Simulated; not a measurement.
A series of calculations on CH10AsNSi

### Relaxation

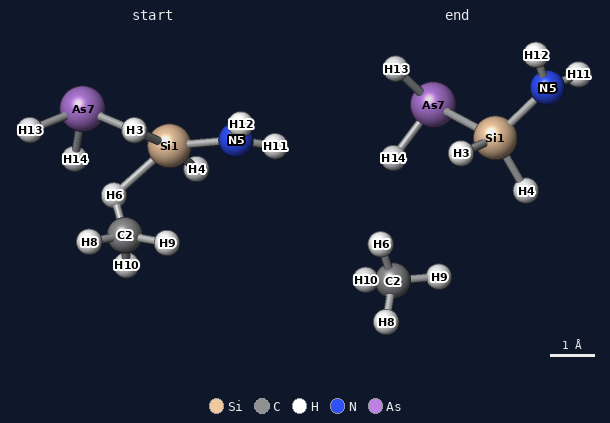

The structure of CH$_{10}$AsNSi (started from a transition state, displaced along its imaginary mode) before (left) and after (right) a relaxation, at one scale.

The picture is a ball-and-stick view, seen at a tilt.

Theory: RKS PBE0-D4/def2-TZVP. Set-up: force threshold 0.005 eV/Å; at most 200 steps.

**Summarise the run.**

The energy falls by 2.531 eV in 73 accepted moves (88 points after the start). The largest force component goes from 3.9 to 0.0027 eV/Å. The line search rejected the trial steps at points 13, 28, 30, 32, 45, 46, 49, 50 and more of the run, counted from 0. The forces were under the threshold at step 54 (counted from 0), but the run went on from there. The largest move after the best rigid fit is that of H13, 1.97 Å. By element the largest moves are H 1.97 Å, C 1.35 Å, N 1.21 Å, As 1.07 Å, Si 0.53 Å. Among the contacts that change: Si1–H6 1.724 → 3.597 Å, Si1–C2 2.282 → 4.010 Å, Si1–As7 2.562 → 2.377 Å, C2–H9 1.134 → 1.090 Å. Bonds break, among them: Si1–H6 (1.72 → 3.60 Å). Among the angles between lasting bonds that change: H3–Si1–H4 170.4° → 110.3°, N5–Si1–As7 155.2° → 114.2°, H3–Si1–As7 87.9° → 111.3°. The run took 3.7 min on 8 threads of Arm Neoverse V1, with other jobs on the host.

### Relaxation

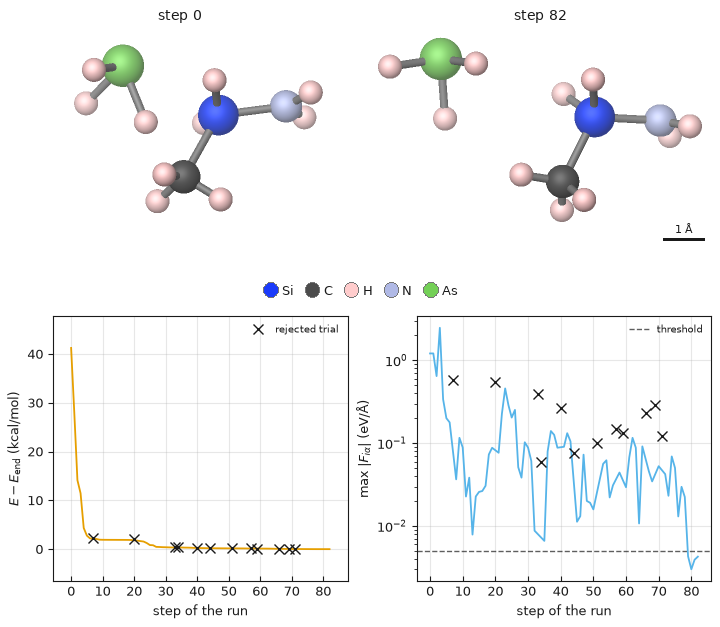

First and last geometry of a relaxation of CH₁₀AsNSi (started from a transition state, displaced along its imaginary mode), with the history of the run. A ball-and-stick model, seen at a tilt.

These are results of RKS PBE0-D4/def2-TZVP, not measurements.

Input
```yaml
crystal:
  periodic: [false, false, false]
  atoms:
    - {symbol: Si, position_ang: [-0.053505, 0.140372, -0.663776]}
    - {symbol: C, position_ang: [0.145059, -1.317450, 0.554344]}
    - {symbol: H, position_ang: [1.346931, 0.646550, -0.609202]}
    - {symbol: H, position_ang: [-1.496612, 0.422816, -0.426808]}
    - {symbol: N, position_ang: [-0.159714, 0.053515, -2.382103]}
    - {symbol: H, position_ang: [0.050711, 0.298044, 1.166496]}
    - {symbol: As, position_ang: [-0.060967, 1.880076, 1.398294]}
    - {symbol: H, position_ang: [1.084903, -1.428792, 1.122223]}
    - {symbol: H, position_ang: [0.152724, -2.082367, -0.222333]}
    - {symbol: H, position_ang: [-0.677678, -1.570756, 1.243380]}
    - {symbol: H, position_ang: [-1.028629, -0.069993, -2.865516]}
    - {symbol: H, position_ang: [0.648669, 0.049827, -2.974805]}
    - {symbol: H, position_ang: [1.143425, 1.574643, 2.264250]}
    - {symbol: H, position_ang: [-1.095317, 1.403714, 2.395556]}
basis:
  gaussian: {orbitals: def2-TZVP}
hamiltonian: {xc: pbe0, dispersion: d4}
relax: {f_tol: 0.005, max_steps: 200}
```

Run as
```bash
dft run in.yaml --threads 8 --pin off --events-out ev --progress --plain --max-ram 19148MiB
```

What do the curves and the structures tell?

Answer. It converged. The largest move after the best rigid fit is that of H6, 1.78 Å. By element the largest moves are H 1.78 Å, As 1.07 Å, N 0.53 Å, C 0.50 Å, Si 0.42 Å. Some distances before and after: Si1–H6 1.840 → 3.358 Å, Si1–As7 2.698 → 4.128 Å, H6–As7 1.603 → 1.521 Å, Si1–C2 1.910 → 1.871 Å. Bond angles that change, for instance: H3–Si1–H4 147.2° → 109.6°, Si1–C2–H9 94.7° → 111.0°, H6–As7–H13 80.1° → 92.0°. The energy falls by 41.2 kcal/mol in 70 accepted moves (82 points after the start). The largest force component goes from 1.2 to 0.0043 eV/Å. The line search rejected the trial steps at points 7, 20, 33, 34, 40, 44, 51, 57 and more of the run, counted from 0. Cost: 3.4 min on 8 threads of Arm Neoverse V1, with other jobs on the host.

### Reaction

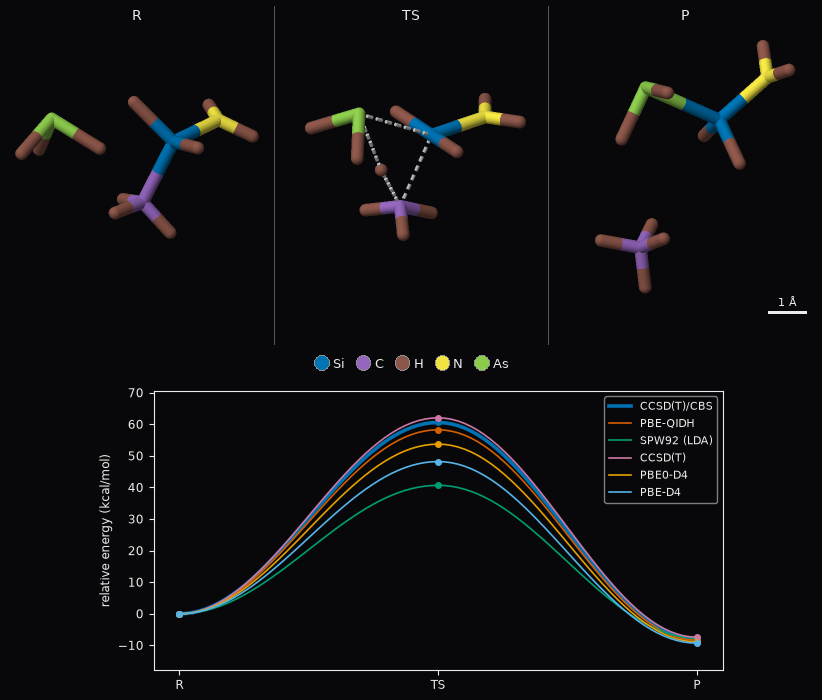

A reaction step of CH10AsNSi, with its energy diagram. A stick model, seen at a tilt. Dashed sticks mark bonds that form or break.

Stationary points at PBE0-D4/def2-TZVP, single-point energies with CCSD(T)/CBS, PBE-QIDH, SPW92 (LDA), CCSD(T), PBE0-D4, PBE-D4 (def2-TZVPP where no basis is named). The energies are electronic, without zero-point or thermal terms, and both ends are the minima reached downhill from the saddle, with any fragments still in contact. CCSD(T)/CBS stands for a frozen-core estimate: MP2 correlation extrapolated from def2-TZVPP and def2-QZVPP, CCSD(T) minus MP2 from the smaller set.

**What happens, and what does it cost?**

Counted by bonded pieces, R holds AsH₃ + CH₇NSi and P holds CH₄ + SiAsH₆N. From R over the saddle to P, bonds form: As–Si (4.13 → 2.63 → 2.38 Å), C–H (3.67 → 1.38 → 1.09 Å). Bonds break: C–Si (1.87 → 2.10 → 4.01 Å), As–H (1.52 → 1.98 → 4.07 Å). The saddle has one imaginary mode, 1070i cm⁻¹. With CCSD(T)/CBS the barrier is 60.6 kcal/mol from R and 68.6 kcal/mol from P, and P lies 8.0 kcal/mol below R.

| level | barrier from R (kcal/mol) | barrier from P (kcal/mol) | P less R (kcal/mol) |
| --- | --- | --- | --- |
| CCSD(T)/CBS | 60.6 | 68.6 | −8.0 |
| PBE-QIDH | 58.3 | 66.6 | −8.3 |
| SPW92 (LDA) | 40.7 | 48.4 | −7.7 |
| CCSD(T) | 62.1 | 69.5 | −7.4 |
| PBE0-D4 | 53.7 | 62.6 | −8.9 |
| PBE-D4 | 48.2 | 57.5 | −9.3 |

Against CCSD(T)/CBS, CCSD(T) comes closest on the barrier from R (+1.5 kcal/mol) and SPW92 (LDA) misses most (−19.9 kcal/mol).

Limits of the set-up: the start holds two separate molecules, 2.8 Å apart at their closest, whose relative position is a soft coordinate.
